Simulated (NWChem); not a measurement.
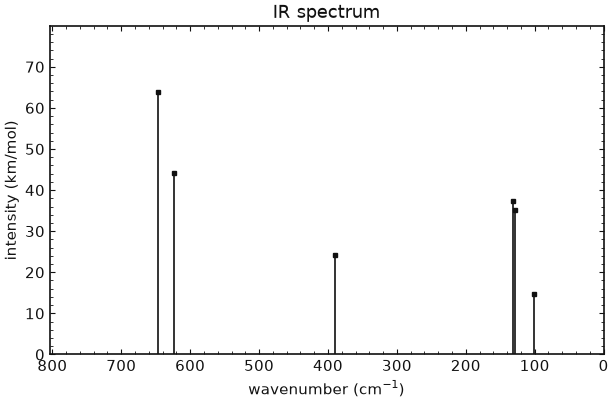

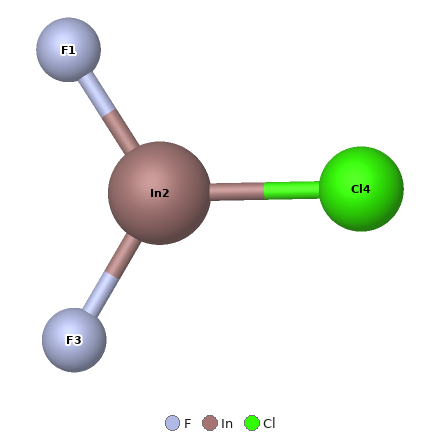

Infrared spectrum of InClF₂, SMILES [F][In]([F])[Cl], singlet. Unscaled harmonic wavenumbers and double-harmonic intensities, PBE0/def2-SVP, NWChem, at a geometry relaxed at this level, isolated molecule.

Q: Which lines are the most intense?

A: 646.6 cm⁻¹ (63.9 km/mol), 622.8 cm⁻¹ (44.2 km/mol) and 131.4 cm⁻¹ (37.4 km/mol).

Q: List the modes.

A:
```tsv
cm⁻¹	km/mol
100.9	14.8
128.4	35.2
131.4	37.4
390.2	24.2
622.8	44.2
646.6	63.9
```

Note: core potentials past krypton; double-zeta basis.

Timing: the NWChem run behind this (4 atoms in its input) took 2.1 min of wall time on one thread of Intel Xeon 6975P-C (Granite Rapids). The host was shared with other jobs, which can slow a run.
